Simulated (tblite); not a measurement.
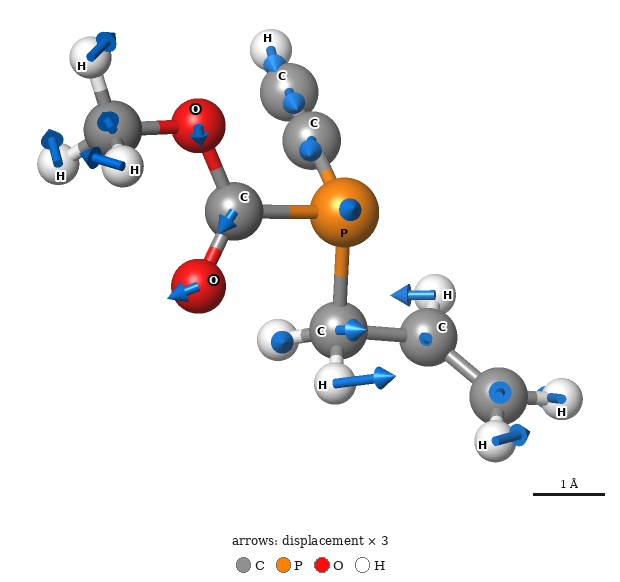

A relaxation of C7H9O2P. The starting structure is drawn; blue arrows show the displacements, 3 times their true length. The two geometries are superimposed by the best rigid fit.

Style: ball-and-stick. Shown from a free direction.

Level of theory: GFN2-xTB geometry optimisation, gas phase in tblite. 

Q: Atoms of which element are displaced furthest, and by how much?

A: Hydrogen: up to 0.35 Å, against 0.24 Å for carbon.

Q: Describe the change and its energy.

A: The largest moves after the best rigid fit, 0.35 Å, are those of H atoms. Largest moves by element: H 0.35 Å, C 0.24 Å, P 0.22 Å, O 0.16 Å. Among the contacts that change: C–P 1.819 → 1.764 Å, C–P 1.828 → 1.874 Å, C–O 1.363 → 1.327 Å, C–C 1.350 → 1.321 Å. Bond angles that change, for instance: P–C–O 116.9° → 108.3°, P–C–O 118.1° → 125.7°, P–C–C 103.0° → 110.5°. The energy falls by 7.12 kcal/mol in 111 geometry steps.

Run time: the GFN2-xTB geometry optimisation behind this (19 atoms in its input) took 0.92 s (wall time) on one thread of Arm Neoverse V1, with a peak memory of 0.17 GiB. The host was shared with other jobs, which can slow a run.
